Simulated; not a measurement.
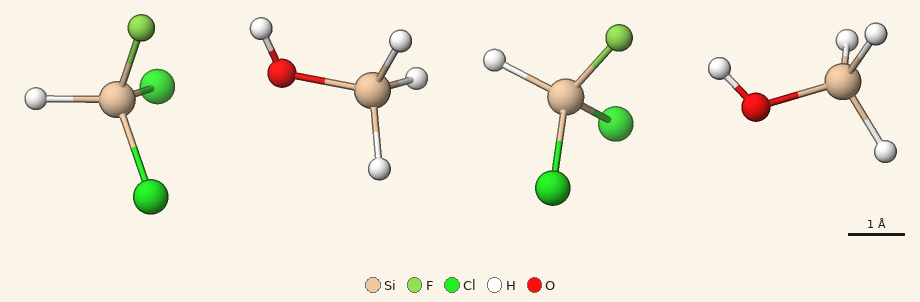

Two geometries of Si₂H₅OCl₂F, drawn at one scale. One is the start of a relaxation, the other its converged end. A ball-and-stick model, seen at a tilt.

Method: RKS B3LYP/cc-pVDZ. Settings: no spin polarisation; force threshold 0.03 eV/Å; at most 50 steps.

**Which of the two is the end point?**

The right one is the relaxed one. The run was meant to prepare an end point of a later path (reaction) calculation, from a guessed geometry; whether the relaxed structure still is that end point isn't judged here. After 22 accepted moves (24 points after the start) the energy has fallen by 1.64 kcal/mol. Largest force component: 0.4 eV/Å at the start, 0.02 eV/Å at the end. The line search rejected the trial steps at points 8, 19 of the run, counted from 0. The forces were under the threshold at step 17 (counted from 0), but the run went on from there. The atom that moves furthest after the best rigid fit is a Cl atom (1.08 Å). Largest moves by element: Cl 1.08 Å, H 1.02 Å, O 0.97 Å, F 0.47 Å, Si 0.26 Å. Some distances before and after: F–Si 1.663 → 1.649 Å, O–Si 1.696 → 1.689 Å. Bond angles that change, for instance: F–Si–Cl 110.8° → 108.1°, Cl–Si–H 108.4° → 110.9°, O–Si–H 107.8° → 105.5°. Among other motions, groups turn about O–Si by about 50°.

Time and hardware: the B3LYP/cc-pVDZ relaxation behind this (11 atoms in its input) took 1.8 min of wall time on 4 threads of Arm Neoverse N1, with a peak memory of 0.37 GiB. The command was `dft run input.yaml --threads 4 --pin off --max-ram 5120MiB --backend cpu --events-out ev --progress --plain --runs-dir out`. The host was shared, and the program was a development build.
